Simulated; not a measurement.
```sh
dft run in.yaml --threads 2 --pin off --events-out ev --progress --plain --max-ram 4352MiB
```

```yaml
crystal:
  periodic: [false, false, false]
  atoms:
    - {symbol: Li, position_ang: [-0.018084, -1.669815, -0.901143]}
    - {symbol: C, position_ang: [-0.001577, 0.114963, 0.075954]}
    - {symbol: Se, position_ang: [0.006902, 1.537357, 0.860214]}
basis:
  gaussian: {orbitals: def2-TZVPP}
total_charge: 1
hamiltonian: {xc: r2scan, dispersion: d4}
output: {forces: true}
```

Geometry: atoms displaced at random (about 0.02 Å) from a stationary point of PBE0-D4.

What structure does this define?

The species is CLiSe⁺. As SMILES it reads `[Li][C+]=[Se]`. All atoms lie on one line. Coordination: 1 C linear.

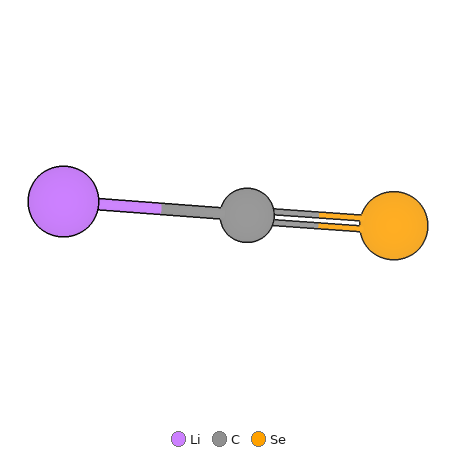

The r2SCAN-D4/def2-TZVPP run behind this (3 atoms in its input) needed 0.95 s on 2 threads of Intel Xeon 6975P-C. The host was shared, so the time is rough. The program was a development build.
